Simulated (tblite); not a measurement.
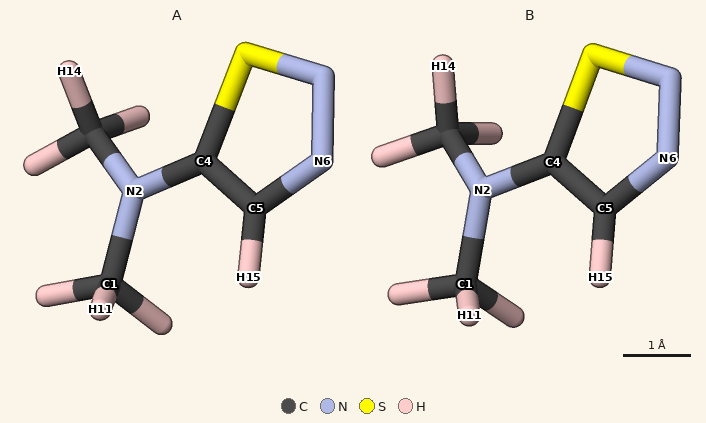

Two geometries of C₄H₇N₃S, drawn at one scale. One is the start of a relaxation, the other its converged end. A stick model, seen from a free direction.

The calculation used tblite, GFN2-xTB geometry optimisation, gas phase. 

Question: Which of the two is the end point?

Answer: Structure B is the relaxed one. An H atom moves most after the best rigid fit: 0.33 Å. Largest moves by element: H 0.33 Å, N 0.13 Å, S 0.10 Å, C 0.07 Å. Some distances before and after: N–N 1.323 → 1.251 Å, C–N 1.380 → 1.331 Å, C–N 1.378 → 1.354 Å, C–H 1.109 → 1.089 Å. Among the angles between lasting bonds that change: C–N–N 111.5° → 116.4°, C–C–N 117.1° → 113.2°, C–S–N 94.2° → 91.3°. Over 65 geometry steps the energy falls by 7.30 kcal/mol. Cost: 0.62 s on 1 thread of Intel(R) Xeon(R) Platinum 8259CL CPU @ 2.50GHz, on a shared host.
